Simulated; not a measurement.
# LuSb5: a trial structure relaxed, part 2 of 3

Aim: relax a trial structure of LuSb5 and see where it ends.

DFT PBE, scalar-relativistic, plane waves, PAW. The steps go on from the part before.

### 3 Full relaxation

File input.yaml:

```yaml
crystal:
  lattice:
    - [6.47114937, 0.0, 0.0]
    - [-3.23557469, 5.60417975, 0.0]
    - [0.0, 0.0, 5.11492045]
  atoms:
    - { symbol: Lu, position: [0.0, 0.0, 0.0] }
    - { symbol: Sb, position: [0.33333333, 0.66666667, 0.0] }
    - { symbol: Sb, position: [0.66666667, 0.33333333, 0.0] }
    - { symbol: Sb, position: [0.5, 0.0, 0.5] }
    - { symbol: Sb, position: [0.5, 0.5, 0.5] }
    - { symbol: Sb, position: [0.0, 0.5, 0.5] }
basis:
  ecutwfc: 420
kpoints:
  mp_grid: { grid: [6, 6, 8] }
hamiltonian:
  xc: pbe
scf:
  occupations: { method: gaussian, width: 0.1 }
output:
  forces: true
  stress: true
  eigenvalues: true
relax:
  adjacent_minimum: "off"
  f_tol: 0.01
  max_steps: 80
  cell: { stress_tol: 0.05 }
```

Started as:

```bash
$ dft run input.yaml --threads 1 --pin off --max-ram 2560MiB --backend cpu --events-out ev --progress --plain --runs-dir out
```

Standard output:

```text
Warning: RAYON_NUM_THREADS=1 ignored (pool sized by the plan → 1); use --threads N
Engine: dft, x86_64-unknown-linux-gnu
Pseudopotentials: kind: paw
Pseudopotential: Lu, paw, valence charge 25, recommended cutoff 420 eV (normal), Lu.paw
Pseudopotential: Sb, paw, valence charge 15, recommended cutoff 420 eV (normal), Sb.paw
Functional definition: PBE
  parameter kappa = 0.804
  parameter beta = 0.06672455060314922
  exchange = pbe_x(kappa = kappa, mu = beta*pi^2/3)
  correlation = pbe_c(beta = beta)
Crystal: 6 atoms, lattice volume = 185.495 Å³
Basis set: ecut = 420 eV, 3653 PW (Γ), exchange–correlation on 90×90×72 points (8 copies of the dense FFT grid, shifted against one another)
Bands: 60, of which v1, the nominal top of the filled ones, is band 50 counted from 1 (49 counted from 0)
Symmetry: 24 space group operations
Space group: P6/mmm (ITA 191), of the structure as read, at distance tolerance 5.7e-5 Å
k-points: 35 of 288
Non-local potential: Lu, projectors of the file, l = 0: 3, l = 1: 2, l = 2: 2, l = 3: 3
Non-local potential: Sb, projectors of the file, l = 0: 2, l = 1: 2, l = 2: 2, l = 3: 2
PAW form: soft (Blöchl's): semilocal exchange-correlation on the pseudo side does not see the compensation charge
PAW one-centre angular grid: Lu, 590 points (default); XC on 64 Gauss nodes
PAW one-centre angular grid: Sb, 590 points (default); XC on 64 Gauss nodes
Initial density: superposition of atomic densities (neutral atoms: chi_scale 0, normalization atom), corrected by the library's trained network
Initial wavefunctions: pseudopotential atomic-orbital guess
Functional: x = pbe(κ = 0.804, μ = 0.2195149727645171), c = pbe(β = 0.06672455060314922)
SCF iter   1: F=—  HF=-47153.105793 eV  |F-HF|=—  |Δ(HF+E_count)|=         —  Δρ=1.77e-3  dr2=1.22e-2  ethr=1.77e-3  ⟨swp⟩=8.9  Hψ=9135  notcnv=0
preconditioner: auto → Kerker (q_TF=auto, 2.461 Å⁻¹)  [metal: Δε(μ)=0.023 eV  Ē_g=7.361 eV  σ=0.100 eV  W_gap=0.13  n_scr=46 (ndim 8)  ℏωp=17.7 eV  f_vac=0.003  D(μ)=5.69/eV (n_scr^D=44)]
SCF iter   2: F=—  HF=-47153.103064 eV  |F-HF|=—  |Δ(HF+E_count)|=   2.73e-3  Δρ=1.04e-3  dr2=5.02e-3  ethr=1.22e-5  ⟨swp⟩=2.5  Hψ=4169  notcnv=0  defer=4
SCF iter   3: F=—  HF=-47153.103347 eV  |F-HF|=—  |Δ(HF+E_count)|=   2.82e-4  Δρ=4.43e-4  dr2=5.85e-4  ethr=5.02e-6  ⟨swp⟩=2.0  Hψ=2703  notcnv=0  defer=4
SCF iter   4: F=—  HF=-47153.102660 eV  |F-HF|=—  |Δ(HF+E_count)|=   6.87e-4  Δρ=2.30e-4  dr2=8.53e-5  ethr=5.85e-7  ⟨swp⟩=3.0  Hψ=4045  notcnv=0  defer=4
SCF iter   5: F=—  HF=-47153.102622 eV  |F-HF|=—  |Δ(HF+E_count)|=   3.80e-5  Δρ=9.97e-5  dr2=2.19e-5  ethr=8.53e-8  ⟨swp⟩=2.0  Hψ=2893  notcnv=0  defer=4
SCF iter   6: F=—  HF=-47153.102620 eV  |F-HF|=—  |Δ(HF+E_count)|=   1.36e-6  Δρ=5.18e-5  dr2=6.98e-6  ethr=2.19e-8  ⟨swp⟩=2.0  Hψ=3073  notcnv=0  defer=4
SCF iter   7: F=—  HF=-47153.102620 eV  |F-HF|=—  |Δ(HF+E_count)|=   1.93e-7  Δρ=1.56e-5  dr2=9.21e-7  ethr=6.98e-9  ⟨swp⟩=2.4  Hψ=3740  notcnv=0  defer=4
SCF iter   8: F=—  HF=-47153.102620 eV  |F-HF|=—  |Δ(HF+E_count)|=   5.29e-8  Δρ=4.59e-6  dr2=1.12e-7  ethr=9.21e-10  ⟨swp⟩=2.1  Hψ=2948  notcnv=0  defer=4
SCF iter   9: F=-47153.102620 eV  HF=-47153.102620 eV  |F-HF|=7.35e-9  |Δ(HF+E_count)|=   3.75e-8  Δρ=2.36e-6  dr2=1.39e-8  ethr=1.00e-10  ⟨swp⟩=11.8  Hψ=12791  notcnv=0
SCF 1 converged in 9 iterations: F = -47153.102620 eV  dr2 = 1.39e-8
relax step   1: F+E_penalty+E_count = -47153.10262043 eV  Δ(F+E_penalty+E_count) = +0.000e0 eV  max|allowed force component| = 2.178e-17 eV/Å  Δτ_max = 0.0000 Å  P = -0.689 GPa  Ω = 185.495 Å³  (9 SCF iters, dr2 threshold 1.00e-7 eV, accepted)
Crystal: 6 atoms, lattice volume = 181.680 Å³
Basis set: ecut = 420 eV, 3533 PW (Γ), exchange–correlation on 90×90×72 points (8 copies of the dense FFT grid, shifted against one another)
Initial density: handed on by an earlier stage of this run
Initial wavefunctions: those handed on with the density
iter 1 solved again at ethr=6.32e-5 eV; its pass at ethr=3.10e-3 eV (dr2=6.32e-2 eV) is discarded
SCF iter   1: F=—  HF=-47153.314743 eV  |F-HF|=—  |Δ(HF+E_count)|=         —  Δρ=3.07e-3  dr2=6.13e-2  ethr=6.32e-5  ⟨swp⟩=2.0  Hψ=14297  notcnv=0
preconditioner: auto → Kerker (q_TF=auto, 2.470 Å⁻¹)  [metal: Δε(μ)=0.029 eV  Ē_g=7.443 eV  σ=0.100 eV  W_gap=0.16  n_scr=46 (ndim 8)  ℏωp=17.9 eV  f_vac=0.003  D(μ)=5.94/eV (n_scr^D=46)]
SCF iter   2: F=—  HF=-47153.305986 eV  |F-HF|=—  |Δ(HF+E_count)|=   8.76e-3  Δρ=1.92e-3  dr2=2.62e-2  ethr=6.13e-5  ⟨swp⟩=1.2  Hψ=2145  notcnv=0
SCF iter   3: F=—  HF=-47153.301665 eV  |F-HF|=—  |Δ(HF+E_count)|=   4.32e-3  Δρ=4.69e-4  dr2=9.75e-4  ethr=2.62e-5  ⟨swp⟩=2.0  Hψ=2960  notcnv=0
SCF iter   4: F=—  HF=-47153.301014 eV  |F-HF|=—  |Δ(HF+E_count)|=   6.51e-4  Δρ=5.39e-4  dr2=1.15e-3  ethr=9.75e-7  ⟨swp⟩=3.0  Hψ=4422  notcnv=0
SCF iter   5: F=—  HF=-47153.300898 eV  |F-HF|=—  |Δ(HF+E_count)|=   1.15e-4  Δρ=2.89e-4  dr2=4.40e-4  ethr=9.75e-7  ⟨swp⟩=3.0  Hψ=4012  notcnv=0
SCF iter   6: F=—  HF=-47153.300737 eV  |F-HF|=—  |Δ(HF+E_count)|=   1.61e-4  Δρ=1.35e-4  dr2=9.08e-5  ethr=4.40e-7  ⟨swp⟩=2.3  Hψ=3545  notcnv=0
SCF iter   7: F=—  HF=-47153.300727 eV  |F-HF|=—  |Δ(HF+E_count)|=   1.05e-5  Δρ=3.74e-5  dr2=6.55e-6  ethr=9.08e-8  ⟨swp⟩=2.1  Hψ=3333  notcnv=0
SCF iter   8: F=—  HF=-47153.300727 eV  |F-HF|=—  |Δ(HF+E_count)|=   4.14e-7  Δρ=1.53e-5  dr2=9.25e-7  ethr=6.55e-9  ⟨swp⟩=2.9  Hψ=4427  notcnv=0
SCF iter   9: F=-47153.300727 eV  HF=-47153.300727 eV  |F-HF|=3.22e-8  |Δ(HF+E_count)|=   1.13e-8  Δρ=6.36e-6  dr2=7.97e-8  ethr=6.00e-10  ⟨swp⟩=13.2  Hψ=14290  notcnv=0
SCF 2 converged in 9 iterations: F = -47153.300727 eV  dr2 = 7.97e-8
relax step   2: F+E_penalty+E_count = -47153.30072652 eV  Δ(F+E_penalty+E_count) = -1.981e-1 eV  max|allowed force component| = 1.079e-17 eV/Å  Δτ_max = 0.0000 Å  P = -0.268 GPa  Ω = 181.680 Å³  energy of the carried Pulay correction = +8.291e-4 eV  (9 SCF iters, dr2 threshold 6.00e-7 eV, accepted)
Crystal: 6 atoms, lattice volume = 179.772 Å³
Basis set: ecut = 420 eV, 3493 PW (Γ), exchange–correlation on 90×90×72 points (8 copies of the dense FFT grid, shifted against one another)
iter 1 solved again at ethr=2.41e-5 eV; its pass at ethr=3.10e-3 eV (dr2=2.41e-2 eV) is discarded
SCF iter   1: F=—  HF=-47153.519608 eV  |F-HF|=—  |Δ(HF+E_count)|=         —  Δρ=2.49e-3  dr2=2.26e-2  ethr=2.41e-5  ⟨swp⟩=2.5  Hψ=14816  notcnv=0
preconditioner: auto → Kerker (q_TF=auto, 2.474 Å⁻¹)  [metal: Δε(μ)=0.029 eV  Ē_g=7.455 eV  σ=0.100 eV  W_gap=0.16  n_scr=46 (ndim 8)  ℏωp=17.9 eV  f_vac=0.005  D(μ)=3.90/eV (n_scr^D=20)]
SCF iter   2: F=—  HF=-47153.516459 eV  |F-HF|=—  |Δ(HF+E_count)|=   3.15e-3  Δρ=1.67e-3  dr2=1.25e-2  ethr=2.26e-5  ⟨swp⟩=2.0  Hψ=2163  notcnv=0
SCF iter   3: F=—  HF=-47153.513538 eV  |F-HF|=—  |Δ(HF+E_count)|=   2.92e-3  Δρ=4.27e-4  dr2=7.41e-4  ethr=1.25e-5  ⟨swp⟩=2.1  Hψ=3927  notcnv=0
SCF iter   4: F=—  HF=-47153.513443 eV  |F-HF|=—  |Δ(HF+E_count)|=   9.45e-5  Δρ=1.71e-4  dr2=1.70e-4  ethr=7.41e-7  ⟨swp⟩=2.6  Hψ=3873  notcnv=0
SCF iter   5: F=—  HF=-47153.513397 eV  |F-HF|=—  |Δ(HF+E_count)|=   4.67e-5  Δρ=9.64e-5  dr2=2.61e-5  ethr=1.70e-7  ⟨swp⟩=3.0  Hψ=3463  notcnv=0
SCF iter   6: F=—  HF=-47153.513411 eV  |F-HF|=—  |Δ(HF+E_count)|=   1.42e-5  Δρ=7.63e-5  dr2=1.04e-5  ethr=2.61e-8  ⟨swp⟩=3.2  Hψ=5060  notcnv=0
SCF iter   7: F=—  HF=-47153.513397 eV  |F-HF|=—  |Δ(HF+E_count)|=   1.37e-5  Δρ=2.74e-5  dr2=1.53e-6  ethr=1.04e-8  ⟨swp⟩=3.7  Hψ=5009  notcnv=0
SCF iter   8: F=-47153.513397 eV  HF=-47153.513397 eV  |F-HF|=9.21e-8  |Δ(HF+E_count)|=   1.52e-7  Δρ=1.22e-5  dr2=2.67e-7  ethr=6.00e-10  ⟨swp⟩=12.3  Hψ=15270  notcnv=0
SCF 3 converged in 8 iterations: F = -47153.513397 eV  dr2 = 2.67e-7
relax step   3: F+E_penalty+E_count = -47153.51339728 eV  Δ(F+E_penalty+E_count) = -2.127e-1 eV  max|allowed force component| = 1.503e-17 eV/Å  Δτ_max = 0.0000 Å  P = +0.043 GPa  Ω = 179.772 Å³  energy of the carried Pulay correction = +1.244e-3 eV  (8 SCF iters, dr2 threshold 6.00e-7 eV, accepted)
[... 12 lines left out ...]
relax step   4: F+E_penalty+E_count = -47153.61869429 eV  Δ(F+E_penalty+E_count) = -1.053e-1 eV  max|allowed force component| = 1.010e-16 eV/Å  Δτ_max = 0.0000 Å  P = +0.488 GPa  Ω = 179.143 Å³  energy of the carried Pulay correction = +1.370e-3 eV  (7 SCF iters, dr2 threshold 6.00e-7 eV, accepted)
[... 11 lines left out ...]
relax step   5: F+E_penalty+E_count = -47153.56346251 eV  Δ(F+E_penalty+E_count) = +5.523e-2 eV  max|allowed force component| = 5.204e-17 eV/Å  Δτ_max = 0.0000 Å  P = -2.184 GPa  Ω = 188.813 Å³  energy of the carried Pulay correction = -7.569e-4 eV  (6 SCF iters, dr2 threshold 6.00e-7 eV, rejected (line search))
[... 15 lines left out ...]
relax step   6: F+E_penalty+E_count = -47153.62355517 eV  Δ(F+E_penalty+E_count) = -4.861e-3 eV  max|allowed force component| = 3.701e-17 eV/Å  Δτ_max = 0.0000 Å  P = +0.102 GPa  Ω = 180.216 Å³  energy of the carried Pulay correction = +1.131e-3 eV  (10 SCF iters, accepted)
[... 10 lines left out ...]
relax step   7: F+E_penalty+E_count = -47153.62358254 eV  Δ(F+E_penalty+E_count) = -2.737e-5 eV  max|allowed force component| = 5.079e-17 eV/Å  Δτ_max = 0.0000 Å  P = -0.005 GPa  Ω = 180.576 Å³  energy of the carried Pulay correction = +1.050e-3 eV  (5 SCF iters, dr2 threshold 2.63e-8 eV, accepted)
[... 12 lines left out ...]
relax step   8: F+E_penalty+E_count = -47153.62572523 eV  Δ(F+E_penalty+E_count) = -2.143e-3 eV  max|allowed force component| = 5.272e-17 eV/Å  Δτ_max = 0.0000 Å  P = +0.028 GPa  Ω = 180.576 Å³  stress off target by 1.09e-1 GPa  SCF on the basis re-selected at this cell (its energy is not comparable with the rows above)  (7 SCF iters)
[... 10 lines left out ...]
relax step   9: F+E_penalty+E_count = -47153.62576740 eV  Δ(F+E_penalty+E_count) = -4.216e-5 eV  max|allowed force component| = 3.701e-17 eV/Å  Δτ_max = 0.0000 Å  P = +0.000 GPa  Ω = 180.703 Å³  energy of the carried Pulay correction = -2.939e-5 eV  (5 SCF iters, dr2 threshold 2.96e-8 eV, accepted)
iter 1 solved again at ethr=5.75e-7 eV; its pass at ethr=3.10e-3 eV (dr2=5.75e-4 eV) is discarded
SCF iter   1: F=—  HF=-47153.625785 eV  |F-HF|=—  |Δ(HF+E_count)|=         —  Δρ=2.54e-6  dr2=7.03e-9  ethr=5.75e-7  ⟨swp⟩=4.0  Hψ=15380  notcnv=0
eigensolver tolerance schedule: the retry pair's looser diagonalisation over-reported the residual by 81744.87 of it (diagonalisation noise at an unbounded share of the residual, at the tolerance the schedule requests for it); recorded, not acted on — ethr = c·dr2/N_el stays at c = 1.0e-1
preconditioner: auto → LDOS  [metal: Δε(μ)=0.015 eV  Ē_g=7.436 eV  σ=0.100 eV  W_gap=0.09  n_scr=46 (ndim 8)  ℏωp=17.9 eV  f_vac=0.014  D(μ)=3.53/eV (n_scr^D=20)  β→1.0]
SCF iter   2: F=—  HF=-47153.625798 eV  |F-HF|=—  |Δ(HF+E_count)|=   1.33e-5  Δρ=3.29e-6  dr2=1.03e-8  ethr=7.03e-12  ⟨swp⟩=5.1  Hψ=8850  notcnv=0
SCF iter   3: F=—  HF=-47153.625798 eV  |F-HF|=—  |Δ(HF+E_count)|=   1.05e-8  Δρ=1.74e-6  dr2=2.33e-9  ethr=7.03e-12  ⟨swp⟩=3.0  Hψ=4167  notcnv=0
SCF iter   4: F=—  HF=-47153.625798 eV  |F-HF|=—  |Δ(HF+E_count)|=  6.48e-10  Δρ=6.35e-7  dr2=5.45e-10  ethr=2.33e-12  ⟨swp⟩=3.0  Hψ=4901  notcnv=0
SCF iter   5: F=—  HF=-47153.625798 eV  |F-HF|=—  |Δ(HF+E_count)|=  4.51e-10  Δρ=1.61e-7  dr2=4.89e-11  ethr=1.00e-12  ⟨swp⟩=6.8  Hψ=13506  notcnv=0
SCF iter   6: F=-47153.625798 eV  HF=-47153.625798 eV  |F-HF|=7.28e-12  |Δ(HF+E_count)|=  3.64e-11  Δρ=1.10e-7  dr2=9.41e-12  ethr=1.00e-12  ⟨swp⟩=5.6  Hψ=8610  notcnv=0
SCF 10 converged in 6 iterations: F = -47153.625798 eV  dr2 = 9.41e-12
relax step  10: F+E_penalty+E_count = -47153.62579800 eV  Δ(F+E_penalty+E_count) = -3.060e-5 eV  max|allowed force component| = 3.662e-17 eV/Å  Δτ_max = 0.0000 Å  P = -0.000 GPa  Ω = 180.703 Å³  stress off target by 4.69e-3 GPa  SCF on the basis re-selected at this cell (its energy is not comparable with the rows above)  (6 SCF iters)
basis re-selected at this cell: Δ(F+E_penalty+E_count) = -3.060e-5 eV, ΔP = -0.000 GPa vs the last step (what re-selecting the basis moved, of the pressure what is left beyond the Pulay correction that the steps carried, after the strain that the cell walked since its last selection, with what the two solves' SCF thresholds leave and, on support functions, any second-order correction that the steps lacked; it is no measure of the basis error at this ecutwfc). This SCF's stress stands 4.69e-3 GPa from its target on what of the cell is left free (relax.cell.stress_tol is 5.00e-2 GPa) and its largest allowed force component is 3.66e-17 eV/Å (relax.f_tol is 1.00e-2 eV/Å): within both
SCF converged after 6 iterations
Free energy (F): -47153.625798 eV
Harris-Foulkes:  -47153.625798 eV  (|F-HF|=7.28e-12)
Internal energy: -47153.608162 eV  (E = F + TS)
E sigma→0 (E₀):  -47153.616980 eV
Entropy (-TS):   -0.017636 eV (-2.939 meV/atom)
Fermi energy:    10.782106 eV
--- Per-component energies (eV) ---
  E_band       = -899.502789
  E_kinetic    = 1445.156213
  E_local      = -15211.650339  (includes V_loc(G=0)·N_el)
  E_nonlocal   = 2385.901273
  E_hartree    = 6664.501890
  E_xc         = -908.453148
  E_vxc        = -736.829228  (∫ρ·V_xc dr)
  E_paw        = -30246.841252  (= ΣΔE_a)
  E_vpaw       = -2111.084305  (= ΣTr[D̂ρ^β])
  E_aug_tail   = 0.000027  (compensation charges beyond the density's cutoff)
  E_ewald      = -11282.222828
  E_smearing   = -0.017636  (= −TS)
  E_closure    = 0.000000  (closes the sum)
  Σ components = -47153.625798   (vs F -47153.625798, Δ=0.00e0)
--- Forces (eV/Å), atoms counted from 1 ---
  atom   1  Lu     0.00000000    -0.00000000     0.00000000
  atom   2  Sb    -0.00000000     0.00000000    -0.00000000
  atom   3  Sb     0.00000000    -0.00000000     0.00000000
  atom   4  Sb     0.00000000    -0.00000000     0.00000000
  atom   5  Sb     0.00000000    -0.00000000     0.00000000
  atom   6  Sb     0.00000000     0.00000000     0.00000000
  max |Σ_I F_I| component: 2.31e-18 eV/Å
--- Stress (GPa, compression-positive) ---
       -0.002387       0.000000      -0.000000
        0.000000      -0.002387       0.000000
       -0.000000       0.000000       0.004690
  P = ⅓ Tr σ = -0.0000 GPa (-0.000 kbar)
--- Band table (eV; the first three rows and the last of 35) ---
  k-point 0: bands = ["-47.1741", "-18.6179", "-18.5724", "-18.5724", "-18.5309", "-18.4752", "-18.4752", "-18.4630", "-18.4243", "-18.4243", "-18.4129", "-18.4129", "-18.4103", "-18.3926", "-18.3926", "-18.3253", "-18.2897", "-18.2748", "-18.2658", "-18.2658", "-18.2492", "-18.2492", "-18.2153", "-18.2153", "-18.2052", "-18.2052", "-17.9301", "-17.6775", "-17.6775", "-1.8079", "1.8396", "2.2567", "2.8439", "2.8439", "4.0863", "4.0997", "4.0997", "4.1351", "4.1351", "4.1980", "4.2059", "5.2627", "6.0272", "6.9965", "6.9965", "8.2555", "8.2555", "9.5197", "9.9108", "10.1562", "10.1562", "11.0776", "11.0776", "11.7186", "11.7186", "12.6995", "14.2688", "14.2688", "14.7311", "15.0137"]
  k-point 1: bands = ["-47.1741", "-18.6179", "-18.5724", "-18.5724", "-18.5325", "-18.4744", "-18.4744", "-18.4623", "-18.4243", "-18.4243", "-18.4137", "-18.4137", "-18.4103", "-18.3932", "-18.3932", "-18.3253", "-18.2904", "-18.2732", "-18.2643", "-18.2643", "-18.2501", "-18.2501", "-18.2155", "-18.2155", "-18.2051", "-18.2051", "-17.9302", "-17.6775", "-17.6775", "-1.7491", "1.5463", "2.3145", "2.8732", "2.8732", "4.0881", "4.0999", "4.0999", "4.1355", "4.1355", "4.1980", "4.2061", "5.7062", "5.7493", "7.0229", "7.0229", "7.8909", "7.8909", "9.9211", "10.0015", "10.6450", "10.6450", "10.7448", "10.7448", "12.0526", "12.0526", "12.6895", "14.0226", "14.2927", "14.2927", "15.0277"]
  k-point 2: bands = ["-47.1741", "-18.6178", "-18.5723", "-18.5723", "-18.5363", "-18.4725", "-18.4725", "-18.4607", "-18.4244", "-18.4244", "-18.4156", "-18.4156", "-18.4103", "-18.3944", "-18.3944", "-18.3253", "-18.2920", "-18.2692", "-18.2607", "-18.2607", "-18.2525", "-18.2525", "-18.2159", "-18.2159", "-18.2048", "-18.2048", "-17.9303", "-17.6774", "-17.6774", "-1.5823", "0.9525", "2.4761", "2.9482", "2.9482", "4.0895", "4.1002", "4.1002", "4.1369", "4.1369", "4.1980", "4.2069", "5.1780", "6.7572", "7.0908", "7.0908", "7.3013", "7.3013", "10.2642", "10.2912", "10.2912", "10.8449", "11.5721", "11.5721", "12.4923", "12.4923", "12.6252", "12.8166", "14.2037", "14.3820", "14.3820"]
  k-point 34: bands = ["-47.1741", "-18.5353", "-18.5353", "-18.5322", "-18.4994", "-18.4994", "-18.4509", "-18.4446", "-18.4446", "-18.4429", "-18.4397", "-18.4250", "-18.4250", "-18.4145", "-18.4145", "-18.4130", "-18.2798", "-18.2798", "-18.2592", "-18.2567", "-18.2567", "-18.2545", "-18.2269", "-18.2079", "-18.2079", "-18.1885", "-17.9299", "-17.6815", "-17.6815", "0.0439", "0.0439", "1.2274", "1.2274", "2.4985", "4.0907", "4.1020", "4.1020", "4.1355", "4.1355", "4.1935", "4.1944", "5.7938", "7.9111", "7.9111", "8.6460", "8.7275", "8.7275", "10.6851", "10.6851", "11.0192", "11.0192", "11.0879", "11.7890", "12.4261", "12.4261", "12.5197", "12.8737", "12.8737", "12.8909", "13.0989"]
--- Relaxed structure (8 steps of the walk, 7 accepted, 2 SCFs on fresh bases) ---
  F+E_penalty+E_count = -47153.62579800 eV   max|allowed force component| = 3.662e-17 eV/Å   (the final SCF, on the basis selected at the relaxed cell)
  cell:  # Å, volume = 180.7026 Å³
    - [6.0392216377064125, 2.694070249915074e-9, -2.764025490284693e-27]
    - [-3.019610821186339, 5.230119355991379, -5.365932147671792e-18]
    - [2.25988837157124e-33, -4.897472478831329e-18, 5.720999469817002]
  atoms:
    - { symbol: Lu, position: [-1.3638851840424657e-35, 1.342420155279501e-34, 6.537009535841921e-38] }
    - { symbol: Sb, position: [0.3333333333333333, 0.6666666666666666, 1.925929944387236e-34] }
    - { symbol: Sb, position: [0.6666666666666665, 0.3333333333333333, -9.62964972193618e-35] }
    - { symbol: Sb, position: [0.5, -3.993450945686317e-26, 0.5] }
    - { symbol: Sb, position: [0.5, 0.5000000000000001, 0.5] }
    - { symbol: Sb, position: [2.340994606434618e-19, 0.5, 0.5] }
```

Run time: 9.2 min. Hardware: 1 thread of Intel Xeon at 2.50GHz (Skylake/Cascade Lake), shared host; peak memory 0.65 GiB.

The steps of the relaxation:

| step | energy from step 1 (eV/cell) | largest force component (eV/Å) | pressure (GPa) | volume (Å³) |
| --- | --- | --- | --- | --- |
| 1 | 0.0000 | 0.0000 | -0.69 | 185.50 |
| 2 | -0.1981 | 0.0000 | -0.27 | 181.68 |
| 3 | -0.4108 | 0.0000 | 0.04 | 179.77 |
| 4 | -0.5161 | 0.0000 | 0.49 | 179.14 |
| 5 | -0.4608 | 0.0000 | -2.18 | 188.81 |
| 6 | -0.5209 | 0.0000 | 0.10 | 180.22 |
| 7 | -0.5210 | 0.0000 | 0.00 | 180.58 |
| 8 | -0.5231 | 0.0000 | 0.03 | 180.58 |
| 9 | -0.5231 | 0.0000 | 0.00 | 180.70 |
| 10 | -0.5232 | 0.0000 | 0.00 | 180.70 |

Step 1 is the start. Steps 8, 10 each repeat the geometry before them on a plane-wave basis chosen anew, so the energy can jump there without any move. Step 5 was tried and not accepted.

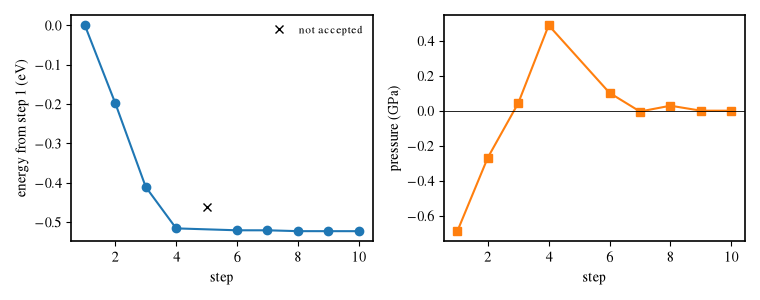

Energy and pressure along the relaxation.

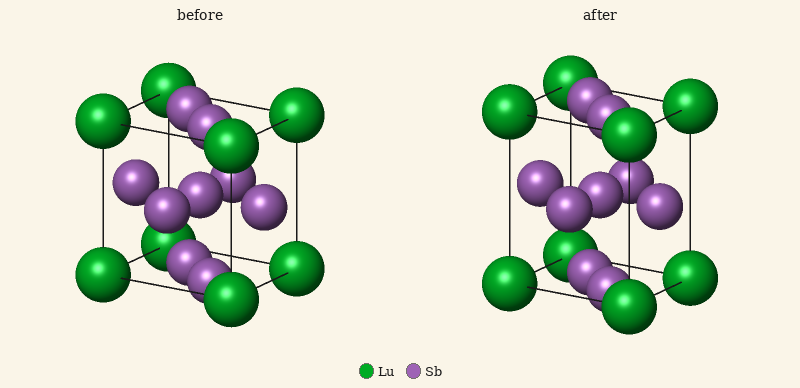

Before and after, at one scale.

|  | before | after | change |
| --- | --- | --- | --- |
| a (Å) | 6.471 | 6.039 | -6.7 % |
| b (Å) | 6.471 | 6.039 | -6.7 % |
| c (Å) | 5.115 | 5.721 | +11.8 % |
| volume (Å³/atom) | 30.92 | 30.12 | -2.6 % |
| shortest distance (Å) | 3.167 | 3.020 | -4.7 % |
| space group (0.01 Å) | P6/mmm | P6/mmm | same |

The run keeps the 24 symmetry operations of the start, so it could not have lowered the symmetry.

(Continued in part 3 of 3.)
